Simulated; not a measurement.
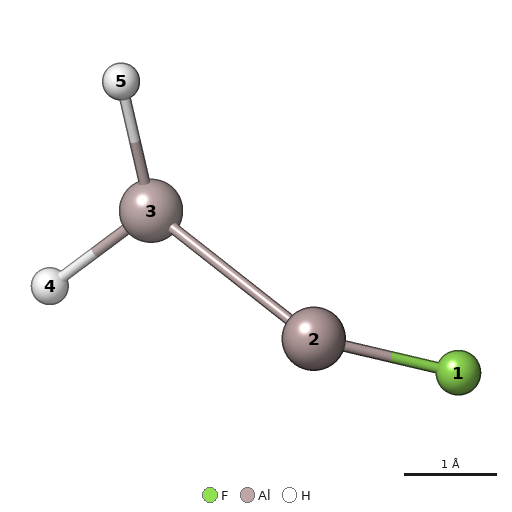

Orthographic view with a scale bar. Charge 0, doublet. Computed geometry: PBE0-D4/def2-TZVP optimisation. No frequency run is at hand to confirm it as a minimum.

Write Cartesian coordinates in Å in the frame of the picture: x to the right, y up, z towards the viewer, origin at the mean of the atomic positions.

```xyz
5
Al2FH2
F    2.63  -1.26   0.55
Al   1.04  -0.89   0.83
Al  -0.74   0.52  -0.41
H   -1.86  -0.31  -1.19
H   -1.07   1.94   0.23
```

The PBE0-D4/def2-TZVP relaxation behind this (5 atoms in its input) needed 39 s of wall time on 2 threads of Arm Neoverse V2. The host was shared, and the program was a development build.
